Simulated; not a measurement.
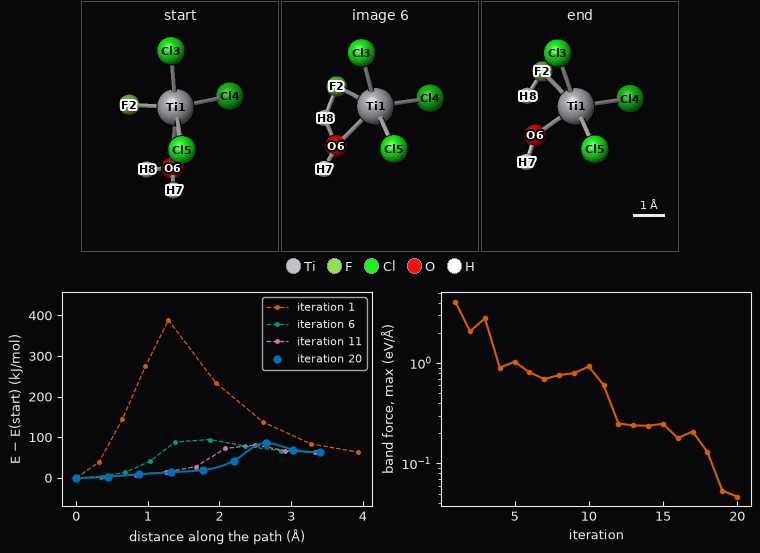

NEB run on TiH$_{2}$OCl$_{3}$F. Images are numbered from 0 (start) to 8 (end). The plot follows the band through its iterations. A ball-and-stick model, seen from a free direction.

All numbers below come from an electronic-structure code, RKS B3LYP-D4/def2-SVP. Set-up: 7 movable images; climbing image; force threshold 0.05 eV/Å; iteration limit 60; starting path through a guess of the saddle point.

> Judge this run.

The result is final at these settings. The band converged in 20 iterations. The largest component of the band force went from 4.1 to 0.047 eV/Å. The climbing image converged on the top of the path. Its vibrational analysis gives one imaginary mode (797i cm⁻¹), as a transition state must have. The first iteration put the highest image at 388.4 kJ/mol. The highest point, image 6, lies 86.4 kJ/mol above the start and 23.0 kJ/mol above the end; the end is at +63.3 kJ/mol relative to the start.

The run took 7.6 min on 4 threads of Arm Neoverse V1, with other jobs on the host, peak memory 0.37 GiB.
